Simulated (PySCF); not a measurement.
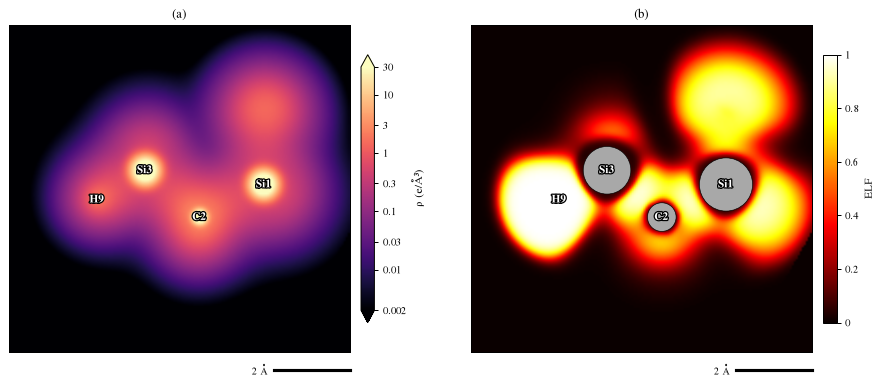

The picture shows: CH5ClSi2 (triplet). (a) total electron density; (b) electron localisation function on the plane of atoms Si1, C2 and Si3. Grey discs cover the atomic cores in the ELF map.

Geometry: PBE0-D3(BJ)/def2-SVP.

Method: UKS B3LYP, IGLO-III on C Cl Si, pcH-1 on H, non-relativistic, mean-field spin-orbit, GIAO in PySCF.

```xyz
9

Si   -1.8500    0.7714    0.6075
C    -0.8038   -0.5265   -0.2912
Si    1.0562   -0.2407   -0.0695
Cl   -0.9076    2.5809    1.0367
H    -1.0504   -0.5448   -1.3661
H    -1.0539   -1.5149    0.1296
H     1.3956   -0.1790    1.3817
H     1.4757    1.0206   -0.7434
H     1.7824   -1.3897   -0.6945
```

### Read the bonding off the picture.

- Atoms in the plane: Si, C and H.
- C–Si (1.89 Å): the density is about 0.86 e/Å³ at the midpoint; the ELF peaks at about 0.95 between the atoms, as expected for localised, covalent bonding.
- Si–H (1.50 Å): ρ at the midpoint is about 0.79 e/Å³; the ELF climbs to about 1 towards the hydrogen, as it does in any bond to H.
- The ELF also peaks beside Si1 and Cl4, away from the bonds: non-bonding electrons, paired or unpaired.

Timing: the PySCF run behind this (9 atoms in its input) took 43 s of wall time on one thread of Arm Neoverse V1, with a peak memory of 0.79 GiB. The host was shared, so the time is rough.
